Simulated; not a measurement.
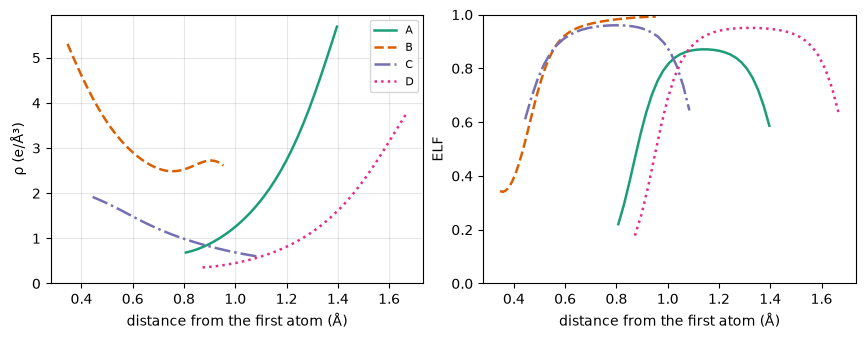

The picture shows: C2H10AlNO. Total electron density and ELF along straight lines between neighbouring atoms. The curves leave out the atomic cores.

The reactant side of a reaction path; geometry: PBE0-D4/def2-TZVP.

Method: RKS PBE0-D4/def2-TZVPP.

Input

```
crystal:
  periodic: [false, false, false]
  atoms:
    - {symbol: Al, position_ang: [-0.039675, 0.374341, -0.069380]}
    - {symbol: C, position_ang: [1.679360, 0.430299, 0.895422]}
    - {symbol: C, position_ang: [-0.038754, -0.276616, -1.930927]}
    - {symbol: O, position_ang: [-1.236820, 1.570302, 0.359189]}
    - {symbol: H, position_ang: [-0.659053, -1.440247, 1.744346]}
    - {symbol: N, position_ang: [-1.134918, -1.030999, 0.948714]}
    - {symbol: H, position_ang: [1.558114, 0.634665, 1.965229]}
    - {symbol: H, position_ang: [2.331050, 1.219148, 0.503081]}
    - {symbol: H, position_ang: [2.243254, -0.505141, 0.800454]}
    - {symbol: H, position_ang: [0.513990, -1.216540, -2.045280]}
    - {symbol: H, position_ang: [0.441459, 0.442199, -2.604400]}
    - {symbol: H, position_ang: [-1.049062, -0.438802, -2.323250]}
    - {symbol: H, position_ang: [-1.195814, 2.487091, 0.100158]}
    - {symbol: H, position_ang: [-1.914047, -0.470587, 1.286501]}
    - {symbol: H, position_ang: [-1.499083, -1.779114, 0.370141]}
basis:
  gaussian: {orbitals: def2-TZVPP}
hamiltonian: {xc: pbe0, dispersion: d4}
output: {orbitals: {seedname: orbitals}}
```

Launched as:

```sh
dft run in.yaml --threads 8 --pin off --events-out ev --progress --plain --max-ram 19148MiB
```

Question: Which curve belongs to which contact (Al–N, Al–O, C–Al and O–H)? The first atom named is at distance zero.

Answer: Curve A: Al–O (1.75 Å): the density is about 0.81 e/Å³ at the midpoint; the ELF peaks at about 0.85 in the valence shell of O, 0.6 Å from its nucleus, and is about 0.45 at the midpoint. Curve B: O–H (0.95 Å): ρ is about 3.8 e/Å³ halfway; the ELF climbs to about 1 towards the hydrogen, as it does in any bond to H. Curve C: C–Al (1.97 Å): the density is about 0.7 e/Å³ at the midpoint; the ELF peaks at about 0.95 between the atoms: a shared but strongly polarised pair. Curve D: Al–N (2.05 Å): ρ at the midpoint is about 0.48 e/Å³; the ELF peaks at about 0.95 in the valence shell of N, 0.7 Å from its nucleus, and is about 0.75 at the midpoint.

Cost: a run of the PBE0-D4/def2-TZVPP calculation behind this (15 atoms in its input) took 2.1 s of wall time on 8 threads of Arm Neoverse V2. The host was shared with other jobs. The program was a development build.
